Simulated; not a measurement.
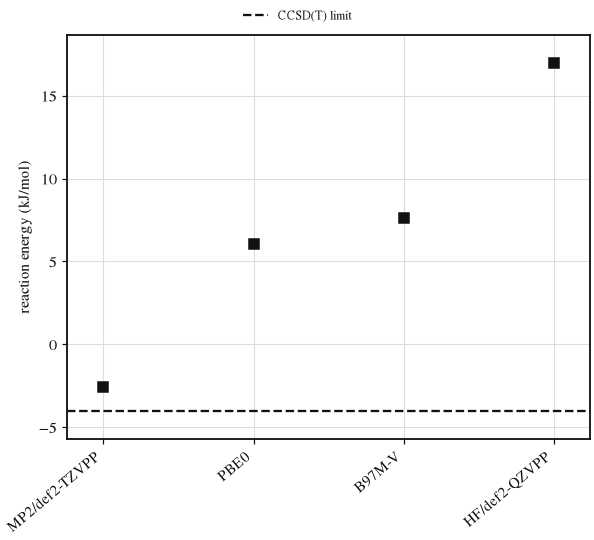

Electronic reaction energy of CH₂ClFO (OC(F)Cl) + H₂Te ([TeH2]) → CH₃FOTe (OC(F)[TeH]) + HCl (Cl) (SMILES in brackets) at several levels (functionals in def2-TZVPP unless a basis is named), isolated molecules at PBE0-D4 triple-zeta geometries, minima by their frequencies, no zero-point or thermal terms. The line is frozen-core CCSD(T) at the basis limit (MP2 extrapolated from triple and quadruple zeta, plus CCSD(T) less MP2 in a smaller set). No dispersion term is added to PBE0. The distance of MP2/def2-TZVPP to the limit includes basis error. Core potentials past Kr. The limit lies 4.5 kJ/mol from CCSD(T)/def2-TZVPP, so the line itself is uncertain by a part of that.

> What range do the values span, the line included?

From −4.0 kJ/mol (CCSD(T) limit) to 17.0 kJ/mol (HF/def2-QZVPP).

> Give the values.

| level | kJ/mol | less CCSD(T) limit |
| --- | --- | --- |
| MP2/def2-TZVPP | −2.6 | 1.4 |
| PBE0 | 6.0 | 10.0 |
| B97M-V | 7.6 | 11.6 |
| HF/def2-QZVPP | 17.0 | 21.0 |
| CCSD(T) limit | −4.0 | 0.0 |

Known limits of this run: outer-core shells are correlated without core-valence functions, which makes the correlated values less sure; spin-orbit coupling is left out, and with Te it can shift these values.
